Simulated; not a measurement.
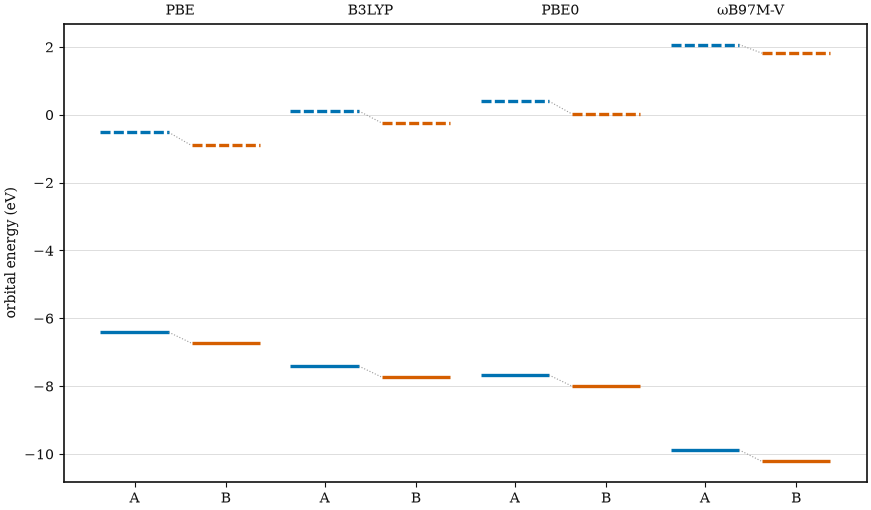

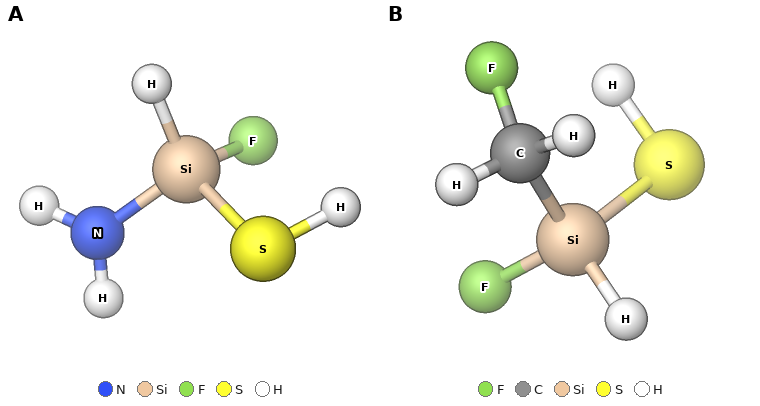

One change: A, SiNH₄SF (SMILES N[Si@H](F)S), becomes B, CH₄F₂SSi (SMILES FC[Si@@H](F)S). NH₂ on Si is replaced by CH₂F (bound through C). HOMO (solid) and LUMO (dashed) computed in def2-TZVPP at PBE0-D4/def2-TZVP geometries, both minima by their frequencies, gas phase. Empty levels above zero depend strongly on the basis.

What does the change do to HOMO and LUMO?

PBE: the HOMO falls by 0.32 eV, the LUMO falls by 0.39 eV, and the separation goes from 5.89 to 5.83 eV. B3LYP: the HOMO falls by 0.32 eV, the LUMO falls by 0.35 eV, and the separation goes from 7.52 to 7.49 eV. PBE0: the HOMO falls by 0.33 eV, the LUMO falls by 0.38 eV, and the separation goes from 8.07 to 8.02 eV. ωB97M-V: the HOMO falls by 0.34 eV, the LUMO falls by 0.25 eV, and the separation goes from 11.95 to 12.03 eV.

Do the functionals agree on the effect?

They agree on the direction for both levels; the HOMO shift lies between −0.34 and −0.32 eV and the LUMO shift between −0.39 and −0.25 eV, while the separations themselves differ by up to 6.2 eV between functionals.

Caveats: one conformer of each flexible molecule.
